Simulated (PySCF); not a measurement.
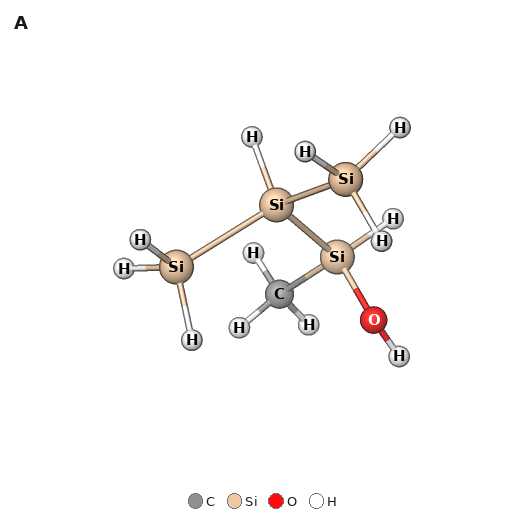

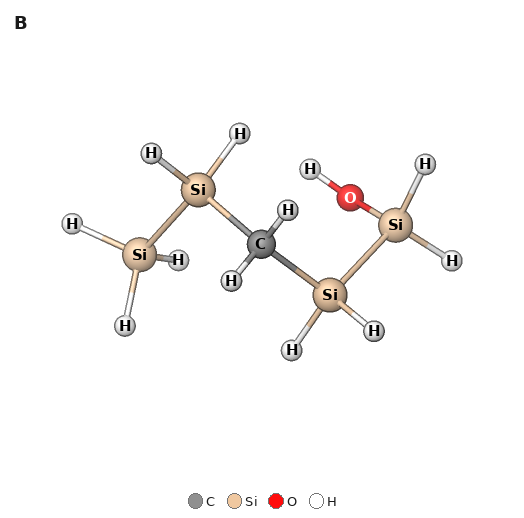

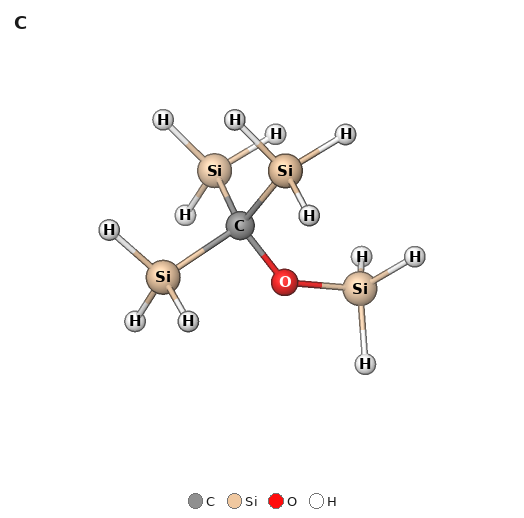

3 stationary structures of one formula. Geometries: GFN2-xTB. Electronic energies: CAM-B3LYP/def2-SVPD (PySCF 2.14.0), without zero-point energy. No frequency run is at hand to confirm each as a minimum. Each is one conformer, not always the lowest.

> Are they conformers, stereoisomers or constitutional isomers?

They are constitutional isomers of CH12OSi4: A `C[Si@H](O)[SiH]([SiH3])[SiH3]`, B `O[SiH2][SiH2]C[SiH2][SiH3]`, C `[SiH3]OC([SiH3])([SiH3])[SiH3]`.

> Rank them by energy, lowest first.

A is lowest; B lies 29.8 kJ/mol above it, C lies 150.8 kJ/mol above it.

The geometry is semi-empirical. Around Si such bond lengths and angles can be off by a tenth of an ångström or more and by several degrees, and values that hang on the shape move with them.

Timing: 3 timed runs behind this (TDDFT CAM-B3LYP/def2-SVPD; inputs of 18 atoms) took 76 to 86 s of wall time each, on one thread of Arm Neoverse V1. The hosts were shared with other jobs, which can slow a run.
